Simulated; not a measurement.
**WS$_{2}$F (slab): density, localisation and related maps**

```
W S F
1.0
     3.15959    0.00000    0.00000
    -1.57980    2.73629    0.00000
     0.00000    0.00000   18.65188
W S F
1 2 1
Cartesian
  0.0000 0.0000 5.5760
  0.0000 1.8242 7.1519
  0.0000 1.8242 4.0001
  0.7899 0.4561 8.6269
```

A point of a scan over the structure, not its minimum; not relaxed (largest force 0.9 eV/Å); PAW files of the earlier set (soft_1); the program warned that a starting moment wasn't kept; spin-polarised, but the moments vanished.

Theory: DFT PBE+D3(BJ), scalar-relativistic, plane waves, PAW.

Core electrons are frozen (PAW), and the valence fields are smoothed inside the atomic spheres.

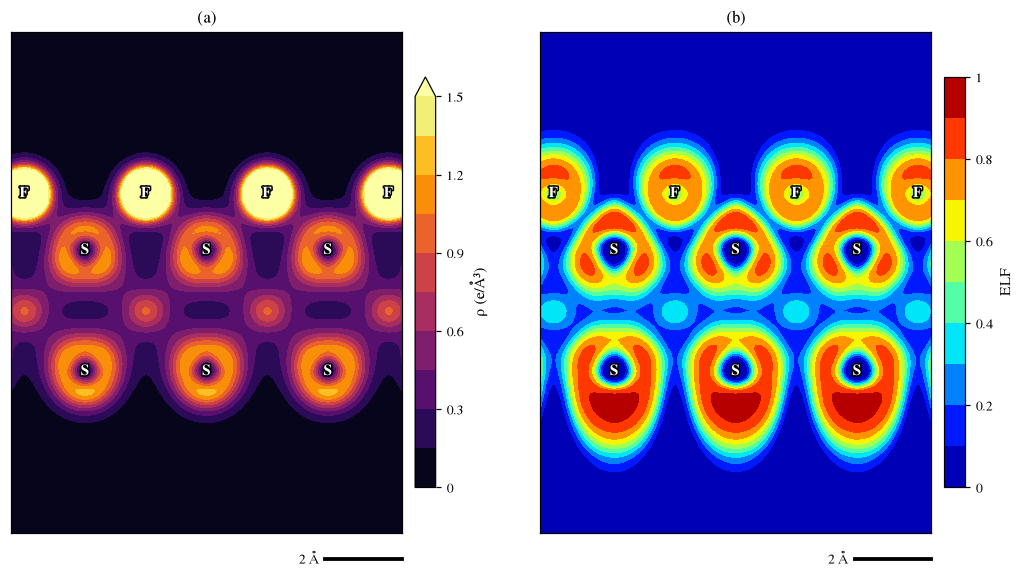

Figure 1. (a) valence pseudo-density; (b) electron localisation function on the (100) plane of the calculation cell, a cut from vacuum to vacuum.

### What does the map show?

The section cuts through S and F sites.
Atoms just off the plane (W, 0.9 Å away) can leave unmarked features too.
S–F (2.16 Å): ρ is about 0.47 e/Å³ halfway; the ELF peaks at about 0.80 in the valence shell of S, 0.7 Å from its nucleus, and drops to about 0.25 between the two atoms (no localised pair shows between them).
The density dies away to nearly zero in the vacuum.
The ELF also peaks beside F, away from the bonds: lone-pair regions.

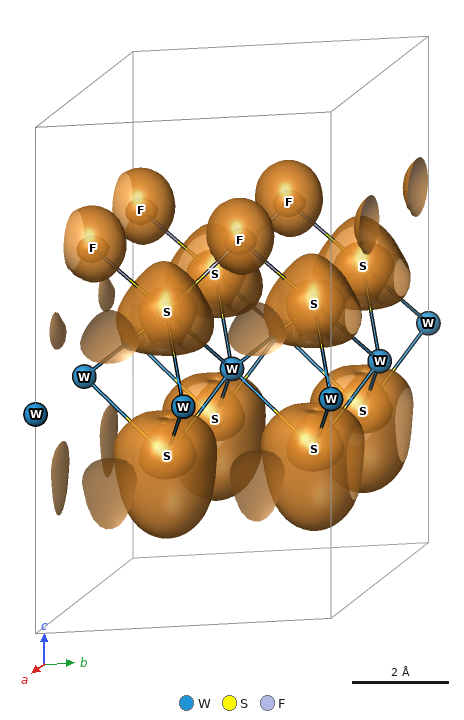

Figure 2. Isosurface of the electron localisation function at 0.7 (orange), seen slightly off an axis. Only the valence region is drawn (cores and ρ < 0.01 e/Å³ removed). Sticks mark near contacts.

### What do the ELF domains correspond to?

At this value the surface marks out one region wrapped around F (its valence shell) and two regions wrapped around S (the valence shell of each), counted in one cell of 4 atoms. Counts are for one cell; the picture repeats the cell along the surface. Profiles from the grid: W–S (2.41 Å): the ELF peaks at about 0.85 in the valence shell of S, 0.8 Å from its nucleus, and is about 0.50 at the midpoint.

### Metal or insulator at this level of theory?

It is metallic or semimetallic at this level of theory: no gap opens.

Cost: a run of the PBE+D3(BJ) relaxation behind this (4 atoms in its input) took 86 s of wall time on one thread of Intel Xeon 6975P-C (Granite Rapids), with a peak memory of 0.51 GiB. The command was `dft run input.yaml --threads 1 --pin off --max-ram 3072MiB --backend cpu --events-out ev --progress --plain --runs-dir out`. The host was shared with other jobs. The program was a development build.
